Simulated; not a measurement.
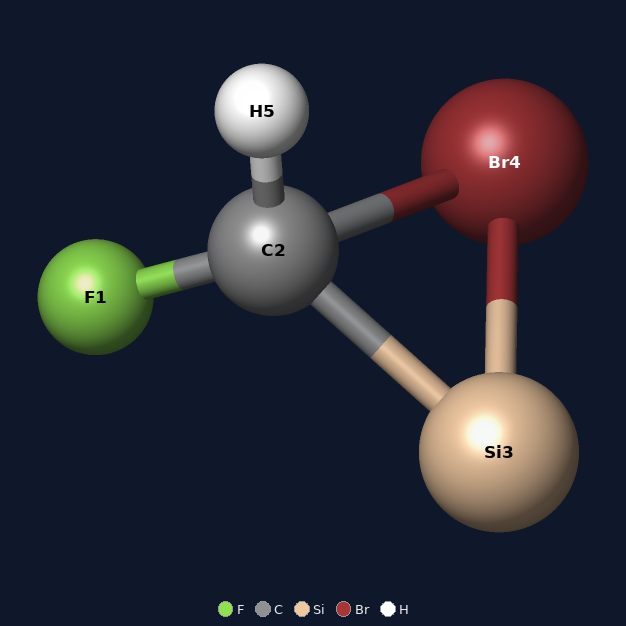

The atoms are numbered. The species has charge +1 and is a spin singlet. The geometry was computed by an optimisation with PBE0-D4/def2-TZVP. No frequency run is at hand to confirm it as a minimum.

Which atoms are bonded, and how long are the bonds?

```
   bond  length (Å)
  F1–C2       1.304
 C2–Si3       1.923
 C2–Br4       2.126
  C2–H5       1.092
Si3–Br4       2.327
```

Time and hardware: a run of the PBE0-D4/def2-TZVP calculation behind this (5 atoms in its input) took 38 s on 2 threads of Intel Xeon Platinum 8259CL. The host was shared, and the program was a development build.
